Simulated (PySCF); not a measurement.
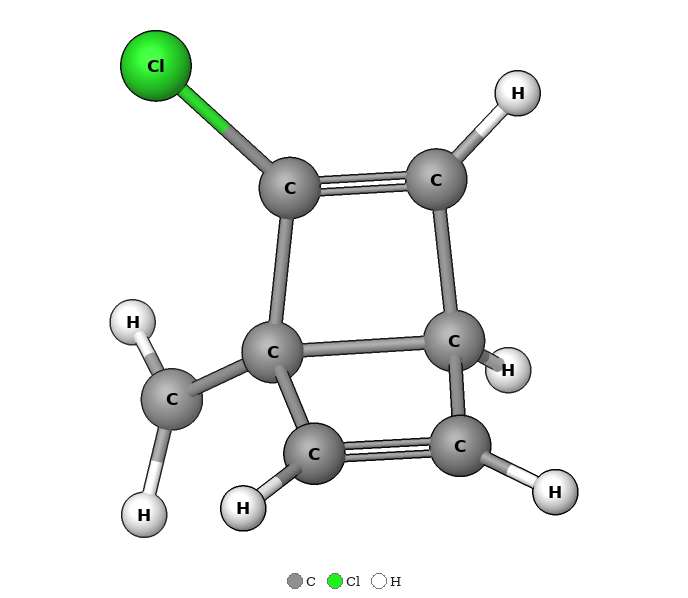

State: neutral, doublet. The geometry was computed by an optimisation with GFN2-xTB. No frequency run is at hand to confirm it as a minimum. Properties computed with UKS B3LYP, pcH-1 on C Cl H, non-relativistic (PySCF 2.14.0).

What does the calculation give?

The species is C₇H₆Cl (`[CH2][C@@]12C=C[C@@H]1C=C2Cl`).
- ⟨S²⟩ of the determinant: 0.757
- isotropic g value: 2.00300

The PySCF run behind this (14 atoms in its input) took 83 s (wall time) on one thread of Arm Neoverse V1, with a peak memory of 0.96 GiB. The host was shared, so the time is rough.
